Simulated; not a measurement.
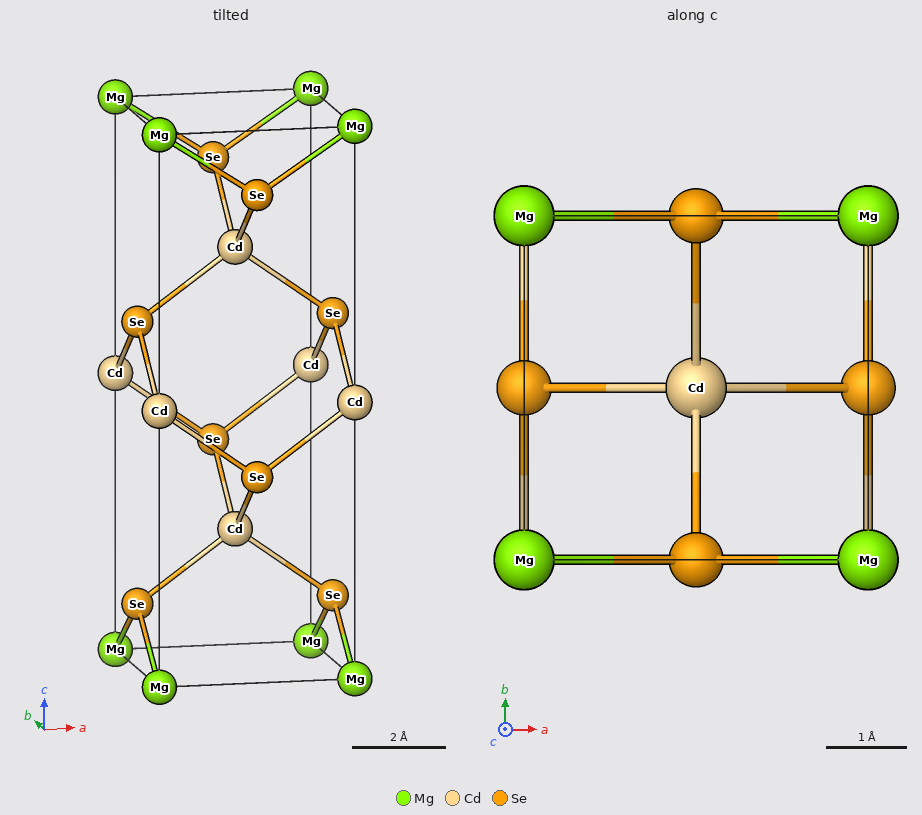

This ball-and-stick model is shown slightly off an axis and along the c axis. Atoms at the boundary of the conventional unit cell (the box) are drawn once for each face, edge or corner they touch.

MgCd3Se4, space group P-4m2 (No. 115), a = 4.354 Å, b = 4.354 Å, c = 12.238 Å, α = 90.00°, β = 90.00°, γ = 90.00°. The starting point was a structure type filled with these elements by a generator (whether the compound takes this form wasn't checked). Earlier steps of the study, as a rule a relaxation of our own, may have changed the cell and positions, so they can lie some per cent off the listed ones. A calculation with the program used it as input.

This one geometry was computed with an electronic-structure code (DFT, plane waves, PAW) at three levels of theory: LDA, r2SCAN and PBE.

Which level gives the highest pressure at this volume, and what does that say about its equilibrium volume?

Highest: PBE (0.0 GPa), which points to the largest equilibrium volume. Lowest, with the smallest volume: LDA (-4.0 GPa). Levels within 0.5 GPa of each other can't be told apart.

How does the band gap change with the level of theory?

LDA: a gap of 0.66 eV, direct; PBE: a gap of 0.92 eV, direct; r2SCAN: a gap of 1.41 eV, direct.

Collect the results in a table.

| level | cutoff (eV) | k-mesh of the run's cell | gap (eV) | pressure (GPa) |
| --- | --- | --- | --- | --- |
| LDA | 420 | 6×6×4 | 0.66 | -4.0 |
| r2SCAN | 500 | 6×6×4 | 1.41 | -1.4 |
| PBE | 420 | 6×6×4 | 0.92 | 0.0 |

Gaps are taken on the k-mesh, the band path or extra points of each run.

Wall times with 8 atoms in the input: LDA single point, 1.8 min; PBE single point, 1.8 min; r2SCAN single point, 2.7 min. They ran on 4 threads of Arm Neoverse V2. Launch command: `dft run input.yaml --threads 4 --pin off --max-ram 8192MiB --backend cpu --events-out ev --progress --plain --runs-dir out`. The times give a sense of scale, and aren't a controlled comparison. The hosts were shared, so the times are rough. The program was a development build.
